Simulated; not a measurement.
System: CH2BF···HBr.

The calculation's input:

```
crystal:
  periodic: [false, false, false]
  atoms:
    - {symbol: B, position_ang: [-1.085302, 0.578759, 0.297504]}
    - {symbol: Br, position_ang: [2.604148, 0.621079, -0.719215]}
    - {symbol: C, position_ang: [-0.509570, -0.671166, 0.142603]}
    - {symbol: H, position_ang: [1.263413, 0.152811, -0.349535]}
    - {symbol: F, position_ang: [-1.554680, 1.755393, 0.423038]}
    - {symbol: H, position_ang: [-0.605782, -1.221612, -0.786135]}
    - {symbol: H, position_ang: [-0.112328, -1.215164, 0.991739]}
basis:
  gaussian: {orbitals: def2-TZVPP}
hamiltonian: {xc: pbe0, dispersion: d4}
output: {orbitals: {seedname: orbitals}}
```

Command:

```sh
dft run in.yaml --threads 4 --pin off --events-out ev --progress --plain --max-ram 9574MiB
```

The product side of a reaction path; geometry: PBE0-D4/def2-TZVP.

Level of theory: RKS PBE0-D4/def2-TZVPP.

> What will maps of the electron density and electron localisation function show?

B–F (1.27 Å): the density is about 2.5 e/Å³ at the midpoint; the ELF peaks at about 0.85 between the atoms, as expected for a short, strongly polar bond.
C–B (1.38 Å): ρ at the midpoint is about 1.8 e/Å³; the ELF peaks at about 0.90 between the atoms (localised, covalent bonding).
C–H (1.08 Å): the density is about 1.9 e/Å³ at the midpoint; the ELF climbs to about 1 towards the hydrogen, as it does in any bond to H; a covalent bond by its length.

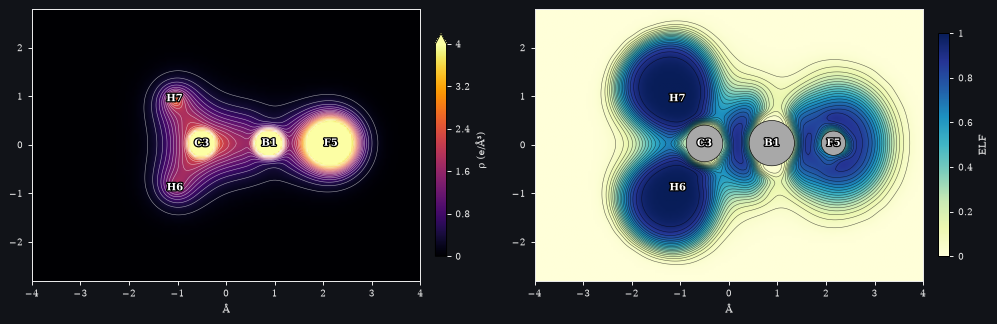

Computed electron density and electron localisation function on the plane of atoms B1, C3 and H7, in this order. Grey discs cover the atomic cores in the ELF map. 

The PBE0-D4/def2-TZVPP run behind this (7 atoms in its input) took 3.6 s of wall time on 4 threads of Intel Xeon at 2.5 GHz. The host was shared, and the program was a development build.
